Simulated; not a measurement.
## Si2H7ClO3: geometry relaxation (part 1 of 2)

System: Si2H7ClO3.
Method: RKS PBE/def2-SVP.

The input holds or restrains some coordinates. It belongs to a series of runs on one base structure; here: pulled along the bonds that form and break, towards end B. Figures and captions count atoms from 1; the log counts them from 0 in places.

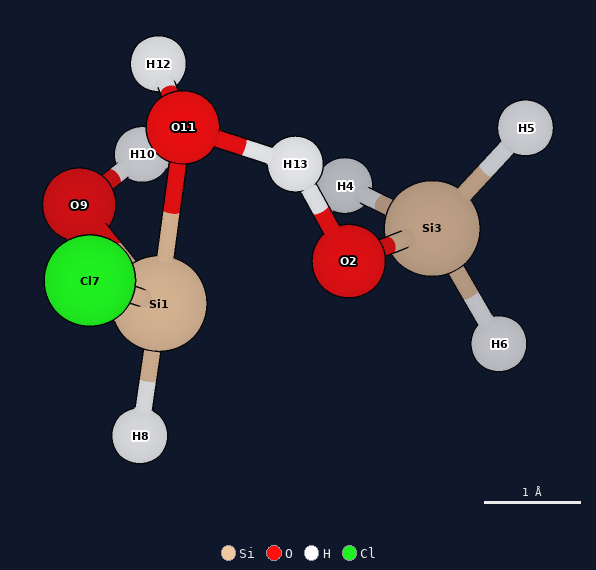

Figure 1. The starting structure (ball-and-stick view, seen at a tilt; atoms are numbered from 1 in the order of the input). Bond lengths as drawn: Cl–Si 2.13 Å, H–O 1.01 to 1.27 Å, H–Si 1.46 Å and O–Si 1.68 to 1.98 Å.

Input file
```yaml
crystal:
  periodic: [false, false, false]
  atoms:
    - { symbol: Si, position_ang: [0.0, 0.0, 0.0] }
    - { symbol: O, position_ang: [0.0, 0.0, 2.03] }
    - { symbol: Si, position_ang: [-1.3147, -0.4067, 2.9936] }
    - { symbol: H, position_ang: [-2.239, -1.2403, 2.2304] }
    - { symbol: H, position_ang: [-0.8506, -1.1432, 4.1657] }
    - { symbol: H, position_ang: [-1.9987, 0.8095, 3.4233] }
    - { symbol: Cl, position_ang: [2.0086, 0.0, -0.7093] }
    - { symbol: H, position_ang: [-0.6877, 1.1914, -0.4862] }
    - { symbol: O, position_ang: [-0.7913, -1.3709, -0.5594] }
    - { symbol: H, position_ang: [-1.2459, -1.8365, 0.2129] }
    - { symbol: O, position_ang: [1.0334, -1.5693, 0.6243] }
    - { symbol: H, position_ang: [0.4671, -2.4013, 0.5398] }
    - { symbol: H, position_ang: [0.6597, -1.0018, 1.6945] }
basis:
  gaussian: { orbitals: def2-SVP }
hamiltonian:
  xc: pbe
relax:
  f_tol: 0.15
  max_steps: 25
  restrain:
    - { distance: [0, 10], at: 1.68, k: 30.0 }
    - { distance: [12, 1], at: 1.01, k: 30.0 }
    - { distance: [0, 1], at: 2.88, k: 30.0 }
    - { distance: [12, 10], at: 2.21, k: 30.0 }
output:
  orbitals: {}
```

Hardware: 4 threads of Arm Neoverse V1, 24 GiB of memory available, shared host.

Launched with:
```bash
dft run input.yaml --threads 4 --pin off --max-ram 5120MiB --backend cpu --events-out ev --progress --plain --runs-dir out
```

Output
```
The last accepted step is kept in [file] (removed where the run ends without a failure and the disk answers)
Engine: dft, aarch64-unknown-linux-gnu
Functional definition: PBE
  parameter kappa = 0.804
  parameter beta = 0.06672455060314922
  exchange = pbe_x(kappa = kappa, mu = beta*pi^2/3)
  correlation = pbe_c(beta = beta)
1422 factors; their error is unknown
mean field evaluation 1: about -34487.5505 eV, gradient 8.4e1 eV
mean field evaluation 2: about -34377.7919 eV, gradient 2.2e2 eV
mean field evaluation 4: about -34498.6874 eV, gradient 2.9e1 eV
mean field evaluation 8: about -34500.2216 eV, gradient 3.1e-1 eV
mean field evaluation 16: about -34500.1351 eV, gradient 4.2e-4 eV
mean field -34500.13509928 eV, -1267.8565798672 hartree, gradient 2.6e-5 eV, S^2 0.000000; 0 other end points of the search recorded, 0 dependent functions left out
the calculation of the forces begins
reference -34500.13513768 eV, -1267.8565812783 hartree; 38, 38 occupied and 93, 93 virtual orbitals, 1422 factors
relax step   1: F+E_penalty+E_count = -34500.13509928 eV  Δ(F+E_penalty+E_count) = +0.000e0 eV  max|allowed force component| = 4.851e0 eV/Å  E_restraint = 26.33885217 eV  max|allowed force component, restraints' pulls added| = 2.454e1 eV/Å  Δτ_max = 0.0000 Å  (29 SCF iters, accepted)
  distance Si 0 - O 10 = 1.9800 Å
  distance H 12 - O 1 = 1.2455 Å
  distance Si 0 - O 1 = 2.0300 Å
  distance H 12 - O 10 = 1.2677 Å
these checks for a lower state are left out or cut short: starts, cluster_reference, orbital_swaps, neighbouring_geometries, increment
1422 factors; their error is unknown
mean field -34500.16007551 eV, -1267.8574977265 hartree, gradient 1.3e-5 eV, S^2 0.000000; 0 other end points of the search recorded, 0 dependent functions left out
[... from here on the field's lines of each further geometry are left out, up to the last ...]
relax step   2: F+E_penalty+E_count = -34500.16007551 eV  Δ(F+E_penalty+E_count) = -2.498e-2 eV  max|allowed force component| = 3.948e0 eV/Å  E_restraint = 11.52848836 eV  max|allowed force component, restraints' pulls added| = 1.703e1 eV/Å  Δτ_max = 0.1948 Å  (37 SCF iters, accepted)
relax step   3: F+E_penalty+E_count = -34500.26694846 eV  Δ(F+E_penalty+E_count) = -1.069e-1 eV  max|allowed force component| = 3.651e0 eV/Å  E_restraint = 3.22774214 eV  max|allowed force component, restraints' pulls added| = 7.993e0 eV/Å  Δτ_max = 0.1948 Å  (36 SCF iters, accepted)
relax step   4: F+E_penalty+E_count = -34501.27601232 eV  Δ(F+E_penalty+E_count) = -1.009e0 eV  max|allowed force component| = 1.952e0 eV/Å  E_restraint = 0.13684103 eV  max|allowed force component, restraints' pulls added| = 1.563e0 eV/Å  Δτ_max = 0.1946 Å  (34 SCF iters, accepted)
relax step   5: F+E_penalty+E_count = -34502.02450655 eV  Δ(F+E_penalty+E_count) = -7.485e-1 eV  max|allowed force component| = 1.099e0 eV/Å  E_restraint = 0.02054526 eV  max|allowed force component, restraints' pulls added| = 7.245e-1 eV/Å  Δτ_max = 0.1949 Å  (35 SCF iters, accepted)
relax step   6: F+E_penalty+E_count = -34502.40507436 eV  Δ(F+E_penalty+E_count) = -3.806e-1 eV  max|allowed force component| = 9.197e-1 eV/Å  E_restraint = 0.00874242 eV  max|allowed force component, restraints' pulls added| = 7.892e-1 eV/Å  Δτ_max = 0.1948 Å  (29 SCF iters, accepted)
relax step   7: F+E_penalty+E_count = -34502.74799074 eV  Δ(F+E_penalty+E_count) = -3.429e-1 eV  max|allowed force component| = 7.251e-1 eV/Å  E_restraint = 0.00853720 eV  max|allowed force component, restraints' pulls added| = 7.251e-1 eV/Å  Δτ_max = 0.1951 Å  (30 SCF iters, accepted)
relax step   8: F+E_penalty+E_count = -34503.03440090 eV  Δ(F+E_penalty+E_count) = -2.864e-1 eV  max|allowed force component| = 7.386e-1 eV/Å  E_restraint = 0.01072796 eV  max|allowed force component, restraints' pulls added| = 5.362e-1 eV/Å  Δτ_max = 0.1971 Å  (28 SCF iters, accepted)
relax step   9: F+E_penalty+E_count = -34503.20673398 eV  Δ(F+E_penalty+E_count) = -1.723e-1 eV  max|allowed force component| = 8.954e-1 eV/Å  E_restraint = 0.01232393 eV  max|allowed force component, restraints' pulls added| = 4.947e-1 eV/Å  Δτ_max = 0.1994 Å  (35 SCF iters, accepted)
relax step  10: F+E_penalty+E_count = -34503.32070694 eV  Δ(F+E_penalty+E_count) = -1.140e-1 eV  max|allowed force component| = 9.510e-1 eV/Å  E_restraint = 0.01581301 eV  max|allowed force component, restraints' pulls added| = 6.631e-1 eV/Å  Δτ_max = 0.1947 Å  (29 SCF iters, accepted)
relax step  11: F+E_penalty+E_count = -34503.39874365 eV  Δ(F+E_penalty+E_count) = -7.804e-2 eV  max|allowed force component| = 8.623e-1 eV/Å  E_restraint = 0.01882362 eV  max|allowed force component, restraints' pulls added| = 5.778e-1 eV/Å  Δτ_max = 0.1999 Å  (29 SCF iters, accepted)
relax step  12: F+E_penalty+E_count = -34503.48079923 eV  Δ(F+E_penalty+E_count) = -8.206e-2 eV  max|allowed force component| = 8.276e-1 eV/Å  E_restraint = 0.01834899 eV  max|allowed force component, restraints' pulls added| = 2.940e-1 eV/Å  Δτ_max = 0.1979 Å  (28 SCF iters, accepted)
relax step  13: F+E_penalty+E_count = -34503.55698531 eV  Δ(F+E_penalty+E_count) = -7.619e-2 eV  max|allowed force component| = 4.820e-1 eV/Å  E_restraint = 0.01507215 eV  max|allowed force component, restraints' pulls added| = 4.332e-1 eV/Å  Δτ_max = 0.1945 Å  (29 SCF iters, accepted)
relax step  14: F+E_penalty+E_count = -34503.61624539 eV  Δ(F+E_penalty+E_count) = -5.926e-2 eV  max|allowed force component| = 4.086e-1 eV/Å  E_restraint = 0.00926117 eV  max|allowed force component, restraints' pulls added| = 2.698e-1 eV/Å  Δτ_max = 0.1952 Å  (28 SCF iters, accepted)
relax step  15: F+E_penalty+E_count = -34503.66025489 eV  Δ(F+E_penalty+E_count) = -4.401e-2 eV  max|allowed force component| = 4.256e-1 eV/Å  E_restraint = 0.00687807 eV  max|allowed force component, restraints' pulls added| = 3.207e-1 eV/Å  Δτ_max = 0.1917 Å  (27 SCF iters, accepted)
relax step  16: F+E_penalty+E_count = -34503.69432678 eV  Δ(F+E_penalty+E_count) = -3.407e-2 eV  max|allowed force component| = 4.069e-1 eV/Å  E_restraint = 0.00684438 eV  max|allowed force component, restraints' pulls added| = 2.643e-1 eV/Å  Δτ_max = 0.1914 Å  (28 SCF iters, accepted)
relax step  17: F+E_penalty+E_count = -34503.72383277 eV  Δ(F+E_penalty+E_count) = -2.951e-2 eV  max|allowed force component| = 3.854e-1 eV/Å  E_restraint = 0.00786521 eV  max|allowed force component, restraints' pulls added| = 3.616e-1 eV/Å  Δτ_max = 0.1908 Å  (27 SCF iters, accepted)
relax step  18: F+E_penalty+E_count = -34503.74773598 eV  Δ(F+E_penalty+E_count) = -2.390e-2 eV  max|allowed force component| = 4.935e-1 eV/Å  E_restraint = 0.01215295 eV  max|allowed force component, restraints' pulls added| = 5.310e-1 eV/Å  Δτ_max = 0.1919 Å  (27 SCF iters, accepted)
relax step  19: F+E_penalty+E_count = -34503.77841644 eV  Δ(F+E_penalty+E_count) = -3.068e-2 eV  max|allowed force component| = 5.348e-1 eV/Å  E_restraint = 0.00841914 eV  max|allowed force component, restraints' pulls added| = 2.367e-1 eV/Å  Δτ_max = 0.1732 Å  (29 SCF iters, accepted)
relax step  20: F+E_penalty+E_count = -34503.80351560 eV  Δ(F+E_penalty+E_count) = -2.510e-2 eV  max|allowed force component| = 6.804e-1 eV/Å  E_restraint = 0.01097135 eV  max|allowed force component, restraints' pulls added| = 2.973e-1 eV/Å  Δτ_max = 0.1957 Å  (29 SCF iters, accepted)
relax step  21: F+E_penalty+E_count = -34503.82371588 eV  Δ(F+E_penalty+E_count) = -2.020e-2 eV  max|allowed force component| = 7.716e-1 eV/Å  E_restraint = 0.01071871 eV  max|allowed force component, restraints' pulls added| = 3.265e-1 eV/Å  Δτ_max = 0.1832 Å  (27 SCF iters, accepted)
relax step  22: F+E_penalty+E_count = -34503.82912920 eV  Δ(F+E_penalty+E_count) = -5.413e-3 eV  max|allowed force component| = 3.871e-1 eV/Å  E_restraint = 0.00744248 eV  max|allowed force component, restraints' pulls added| = 1.917e-1 eV/Å  Δτ_max = 0.1682 Å  (34 SCF iters, accepted)
the calculation of the forces begins
reference -34503.85416399 eV, -1267.9932529742 hartree; 38, 38 occupied and 93, 93 virtual orbitals, 1422 factors
relax step  23: F+E_penalty+E_count = -34503.85412154 eV  Δ(F+E_penalty+E_count) = -2.499e-2 eV  max|allowed force component| = 3.501e-1 eV/Å  E_restraint = 0.00738258 eV  max|allowed force component, restraints' pulls added| = 1.017e-1 eV/Å  Δτ_max = 0.1666 Å  (28 SCF iters, accepted)
  distance Si 0 - O 10 = 1.6846 Å
  distance H 12 - O 1 = 0.9917 Å
  distance Si 0 - O 1 = 2.8900 Å
  distance H 12 - O 10 = 2.2041 Å
1422 factors; their error is unknown
mean field evaluation 192: about -34503.8541 eV, gradient 4.9e-2 eV
```

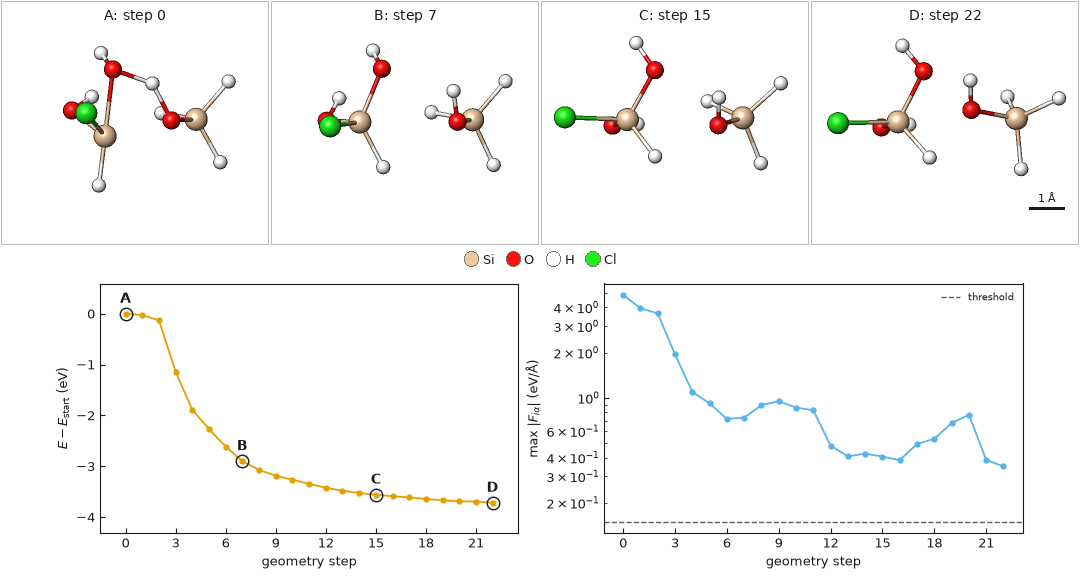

Figure 2. Frames of the restrained relaxation (ball-and-stick view, seen at a tilt) above the curves, on which the letters mark them (the first geometry is step 0 here and step 1 in the log).

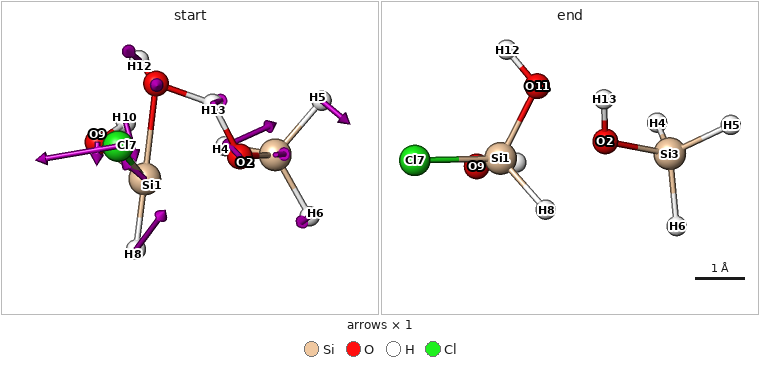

Figure 3. Before (left) and after (right) the restrained relaxation, at one scale (ball-and-stick view, seen at a tilt). The pink arrows give the displacements, at true length. The largest move after the best rigid fit is that of Cl7, 1.76 Å. By element the largest moves are Cl 1.76 Å, H 1.51 Å, O 1.12 Å, Si 0.83 Å. Distances before and after: O11–H13 1.268 → 2.204 Å, Si1–O11 1.980 → 1.685 Å, O2–H13 1.246 → 0.992 Å, Si1–Cl7 2.130 → 2.076 Å. Among the angles that change: H8–Si1–O11 176.6° → 106.5°, Cl7–Si1–O11 67.2° → 107.5°, O9–Si1–O11 72.8° → 112.6°. Over 22 geometry steps the energy falls by 3.719 eV. The largest force component goes from 4.9 to 0.35 eV/Å. (Atoms are counted from 1 in the order of the input.)

```
mean field -34503.85412154 eV, -1267.9932514143 hartree, gradient 9.7e-6 eV, S^2 0.000000; 1 other end points of the search recorded, 0 dependent functions left out
the calculation of the forces begins
reference -34503.85416399 eV, -1267.9932529742 hartree; 38, 38 occupied and 93, 93 virtual orbitals, 1422 factors
Total energy: -34503.85416399 eV, -1267.9932529742 hartree
Atom 0 at     0.651933    -0.324070    -0.451151 Å, force     0.032911     0.051949    -0.261319 eV/Å
Atom 1 at    -0.840560    -0.740718     1.988364 Å, force     0.168192    -0.346280     0.315478 eV/Å
Atom 2 at    -1.813646    -0.533925     3.369469 Å, force     0.057636    -0.051714    -0.054490 eV/Å
Atom 3 at    -2.840568    -1.630724     3.462346 Å, force    -0.000088     0.008616     0.032482 eV/Å
Atom 4 at    -0.961338    -0.549170     4.607383 Å, force    -0.001982     0.015046     0.024827 eV/Å
Atom 5 at    -2.502851     0.788095     3.215649 Å, force     0.024456    -0.017375    -0.021050 eV/Å
Atom 6 at     1.540773    -0.358132    -2.326520 Å, force     0.035982     0.013176    -0.060059 eV/Å
Atom 7 at     0.801241     1.032850     0.137920 Å, force     0.007678    -0.007210     0.009806 eV/Å
Atom 8 at    -0.905129    -0.835802    -0.712917 Å, force    -0.033036     0.035712    -0.033498 eV/Å
Atom 9 at    -1.334317    -0.889941     0.173108 Å, force     0.025692     0.006413    -0.011201 eV/Å
Atom 10 at     1.519029    -1.373802     0.540915 Å, force    -0.019313    -0.073513     0.221066 eV/Å
Atom 11 at     1.798249    -2.191285     0.088740 Å, force    -0.000223     0.015076    -0.002980 eV/Å
Atom 12 at    -0.071916    -1.362475     2.066294 Å, force    -0.297906     0.350103    -0.159061 eV/Å
Dipole moment:    -0.064972    -0.310573     0.664579 e Å
```

Trajectory as extended XYZ (Å, eV, eV/Å), 23 frames, from step=1 to step=23
```
13
Properties=species:S:1:pos:R:3:forces:R:3 step=1 energy=-34500.13510
Si    0.0000    0.0000    0.0000    2.7810  -2.7771   0.6939
O     0.0000    0.0000    2.0300    0.0044   0.6261  -1.7002
Si   -1.3147   -0.4067    2.9936   -0.0042   0.4791   0.2271
H    -2.2390   -1.2403    2.2304   -0.5996  -0.5720  -0.4981
H    -0.8506   -1.1432    4.1657    0.3287  -0.4236   0.5519
H    -1.9987    0.8095    3.4233   -0.4084   0.6184   0.1951
Cl    2.0086    0.0000   -0.7093    0.2150   3.0572  -1.6387
H    -0.6877    1.1914   -0.4862   -0.2799   0.6910   0.2310
O    -0.7913   -1.3709   -0.5594   -4.0795   0.1000  -0.5125
H    -1.2459   -1.8365    0.2129    0.4291   0.6910  -1.3777
O     1.0334   -1.5693    0.6243   -0.2826  -2.5140   4.8511
H     0.4671   -2.4013    0.5398    0.9490   0.9999   0.2053
H     0.6597   -1.0018    1.6945    0.9472  -0.9759  -1.2281
13
Properties=species:S:1:pos:R:3:forces:R:3 step=2 energy=-34500.16008
Si    0.0778   -0.0868   -0.1441    1.6630  -2.4743   0.7982
O     0.0328    0.0058    2.1862    1.5998  -0.8822  -2.3565
Si   -1.3384   -0.4082    3.0209   -0.3150   0.0246   0.6550
H    -2.2464   -1.2484    2.2223   -0.4256  -0.4060  -0.4176
H    -0.8494   -1.1520    4.1790    0.0085  -0.4896   0.6967
H    -2.0091    0.8214    3.4291   -0.4406   0.5932   0.1741
Cl    2.0390    0.0527   -0.7568    0.8601   2.7456  -1.7928
H    -0.6783    1.1827   -0.4813    0.3084  -0.1808   0.4333
O    -0.8672   -1.3866   -0.6000   -3.5125   0.3637  -0.9075
H    -1.2474   -1.8308    0.2038    0.1962   0.3801  -0.9589
O     1.0464   -1.6028    0.5099   -0.2549  -0.9564   3.9476
H     0.4701   -2.4069    0.5316    0.4327   0.3177  -0.0451
H     0.6110   -0.9091    1.8588   -0.1203   0.9645  -0.2266
13
Properties=species:S:1:pos:R:3:forces:R:3 step=3 energy=-34500.26695
Si    0.1393   -0.1829   -0.2665    0.6455  -1.3609   1.0106
O     0.0629    0.0026    2.3076    1.0068   0.5290  -1.7467
Si   -1.3502   -0.4125    3.0385   -0.6247  -0.1249   0.9562
H    -2.2513   -1.2532    2.2160   -0.2661  -0.2826  -0.3767
H    -0.8530   -1.1613    4.1918   -0.2363  -0.5610   0.7875
H    -2.0154    0.8294    3.4311   -0.4052   0.5009   0.1361
Cl    2.0610    0.0948   -0.7891    1.7161   2.7525  -2.0643
H    -0.6644    1.1662   -0.4707    0.8157  -0.9869   0.4373
O    -0.9259   -1.3880   -0.6261   -3.6506   0.1032  -1.2813
H    -1.2466   -1.8278    0.1947    0.0602   0.1829  -0.7205
O     1.0525   -1.6212    0.3881   -0.1779  -0.9540   3.2584
H     0.4694   -2.4094    0.5275    0.4192   0.3301  -0.1370
H     0.5626   -0.8058    2.0167    0.6973  -0.1283  -0.2595
13
Properties=species:S:1:pos:R:3:forces:R:3 step=4 energy=-34501.27601
Si    0.2141   -0.3185   -0.3736   -0.5307  -0.0513   0.3884
O     0.0702    0.0714    2.4192    0.7937  -0.4322  -1.3535
Si   -1.3808   -0.4124    3.0912   -0.0055   0.0279   0.3888
H    -2.2540   -1.2574    2.2071   -0.0262  -0.0785  -0.1436
H    -0.8863   -1.1932    4.2413   -0.3941  -0.4381   0.6099
H    -2.0489    0.8487    3.4444   -0.4132   0.2793   0.1922
Cl    2.1312    0.2211   -0.9038    0.4636   1.3233  -1.2157
H    -0.5899    1.0812   -0.4431    0.9865  -1.2719   0.2864
O    -1.0839   -1.3656   -0.6861   -1.2419   0.6675  -0.6508
H    -1.2764   -1.8461    0.1438   -0.1109  -0.1053  -0.4222
O     1.0552   -1.6579    0.3060    0.5105  -0.0271   1.9517
H     0.4824   -2.4072    0.5216   -0.2125  -0.4149  -0.0425
H     0.6080   -0.7333    2.1914    0.1807   0.5215   0.0109
13
Properties=species:S:1:pos:R:3:forces:R:3 step=5 energy=-34502.02451
Si    0.2509   -0.3872   -0.4023   -0.6179   0.3610   0.1512
O     0.0782    0.1111    2.4116    0.3559  -0.8963  -0.4539
Si   -1.3727   -0.4056    3.1283    0.2945   0.1492  -0.0291
H    -2.2345   -1.2538    2.2176    0.0775   0.0034  -0.0267
H    -0.9524   -1.2274    4.3038   -0.2479  -0.1207   0.2440
H    -2.0941    0.8469    3.4719   -0.1824   0.0560   0.1381
Cl    2.1084    0.3363   -1.0594   -0.1244   0.0509  -0.6264
H    -0.4769    0.9747   -0.4119    0.5157  -0.5559   0.3741
O    -1.1614   -1.2975   -0.7540    0.0433   0.1215   0.0344
H    -1.3164   -1.8661    0.0367   -0.0977   0.0259  -0.6965
O     1.0507   -1.6701    0.3861   -0.0979  -0.2957   1.0988
H     0.4737   -2.4567    0.5271    0.3017   0.3710  -0.1245
H     0.6873   -0.6737    2.3041   -0.2204   0.7297  -0.0834
13
Properties=species:S:1:pos:R:3:forces:R:3 step=6 energy=-34502.40507
Si    0.2486   -0.4072   -0.3874   -0.3420   0.1467  -0.2603
O     0.0840    0.1410    2.4277    0.3675  -0.9197   0.0032
Si   -1.3584   -0.3921    3.1571    0.1641   0.1203  -0.0363
H    -2.1986   -1.2429    2.2241    0.0884   0.0329   0.0011
H    -1.0098   -1.2316    4.3580   -0.1150   0.0267   0.0376
H    -2.1208    0.8441    3.5114   -0.0490  -0.0379   0.0596
Cl    2.0585    0.3144   -1.2119   -0.3821  -0.2617  -0.4243
H    -0.4190    0.9335   -0.2948    0.2085  -0.0867   0.4939
O    -1.1606   -1.2729   -0.8639    0.4778  -0.1216   0.3180
H    -1.3351   -1.9316   -0.1458   -0.0412   0.2229  -0.7892
O     1.0324   -1.6495    0.4666   -0.2883  -0.2954   0.7691
H     0.4780   -2.4627    0.5326    0.3378   0.4391  -0.0012
H     0.7417   -0.6116    2.3860   -0.4266   0.7342  -0.1712
```

Run time: the PBE/def2-SVP relaxation behind this (13 atoms in its input) took 43 s of wall time on 4 threads of Arm Neoverse V1. The machine was shared, and the program was a development build.
